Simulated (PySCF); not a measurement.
**C$_{2}$H$_{4}$BrFO, SMILES `OCC(F)Br`: what the electrons do**

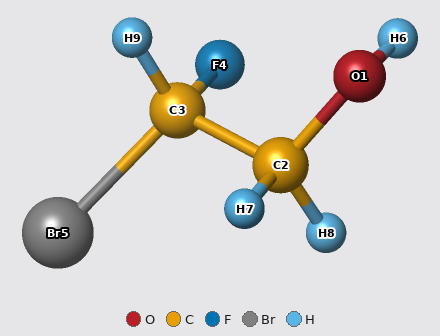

The molecule, with its atoms numbered as below. No frequency check shows the geometry to be a minimum.

Geometry (Å), atoms numbered from 1:

```
O1       2.7747   -0.4927    0.1452
C2       1.4547   -0.7280   -0.2449
C3       0.5123    0.3086    0.3633
F4       0.7593    1.5296   -0.1780
Br5     -1.3446   -0.1606   -0.0085
H6       3.0720    0.3527   -0.2138
H7       1.1888   -1.7191    0.1298
H8       1.3393   -0.7147   -1.3377
H9       0.6269    0.3965    1.4487
```

## 1. Bonding charge

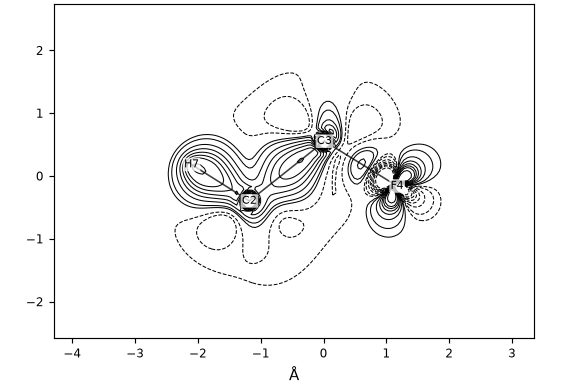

Deformation density (molecule less spherical, spin-averaged free atoms) in the plane of C2, C3, F4 and H7; contours at ±0.05 to ±0.8 e/Å³; solid lines: gain, dashed lines: loss.

Level of theory: B3LYP/def2-SVP (PySCF), at a geometry from GFN2-xTB.

**Describe the bonding that the map shows.**

C2–H7: +0.75 e/Å³ at the bond critical point (bond length 1.09 Å, Mayer order 0.9). C2–C3: +0.55 e/Å³ at the bond critical point (bond length 1.53 Å, Mayer order 1.0). C3–F4: 0.00 e/Å³ at the bond critical point (bond length 1.36 Å, Mayer order 1.0); up to 0.6 Å beside the axis the gain reaches +0.22 e/Å³. In all, 2.0 electrons gather in the regions of gain relative to the promolecule. A small or negative value marks a very polar bond, one between electron-rich atoms, whose free-atom densities already overlap strongly, a long bond to a heavier atom, or a closed-shell contact such as a hydrogen bond.

## 2. Bond critical points

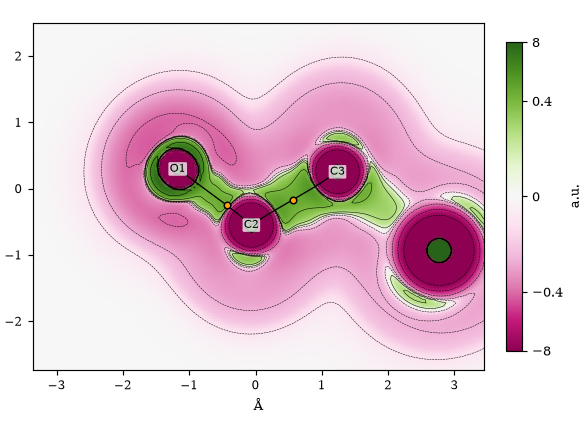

Negative Laplacian of the density (−∇²ρ) in the plane of O1, C2 and C3 (green positive, pink negative, colour scale in a.u., logarithmic beyond ±0.04), with bond paths and bond critical points (dots).

**At which bond critical points in this plane is charge locally concentrated, and at which depleted?**

Concentrated (∇²ρ < 0): O1–C2 (−0.50 a.u.); C2–C3 (−0.64 a.u.). At none is it depleted.

**Where along O1–C2 does the critical point lie?**

0.92 Å from O1 and 0.48 Å from C2.

## 3. Local ionisation energy

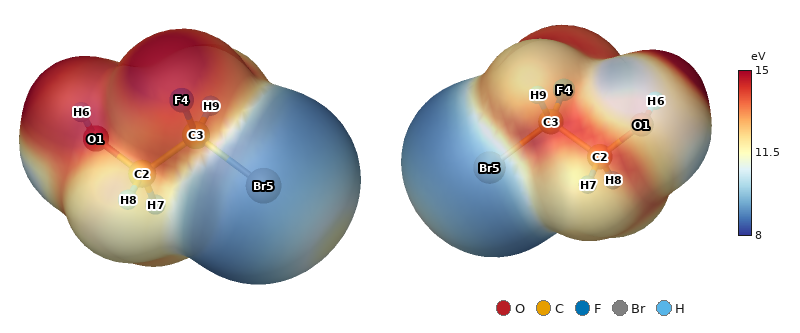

Average local ionisation energy on the surface of electron density 0.001 a.u. (back view left, front view right).

**Locate the minima of the map.**

The lowest value is 8.7 eV, near Br5 (2.25 Å) and H8 (2.41 Å). Further minima include 8.8 eV, 2.2 Å from Br5; 10.2 eV, 1.8 Å from O1; 10.2 eV, 1.8 Å from O1. For comparison, the highest occupied orbital lies at −7.8 eV.

## 4. Removing or adding an electron

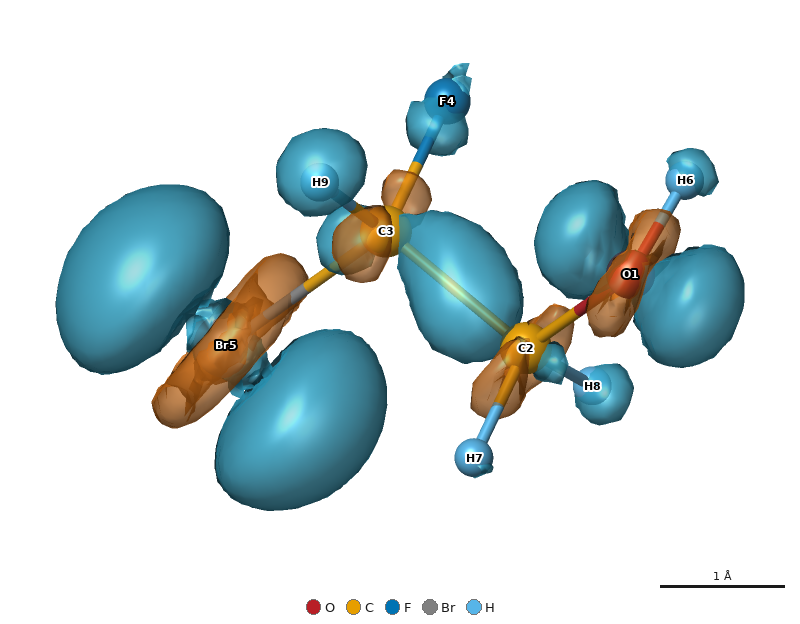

Fukui function f⁻ = ρ(N) − ρ(N−1) at fixed geometry, surfaces at ±0.04 e/Å³ (light blue positive, orange negative).

Method: ωB97X/6-311G**; geometry: GFN2-xTB; program: PySCF.

**Which atoms respond most to the removal of an electron?**

f⁻ (Hirshfeld-condensed) is largest on Br5 (0.53); the vertical ionisation energy is 10.78 eV (the stability of the cation's solution wasn't checked). Condensed values hint at sites of electrophilic attack but needn't mark the atom that reacts. Orbital relaxation makes it negative in places (0.17 e in all).

The PySCF runs shown took 14 s and 2.7 min on 1 thread of Arm Neoverse V1 (shared host).
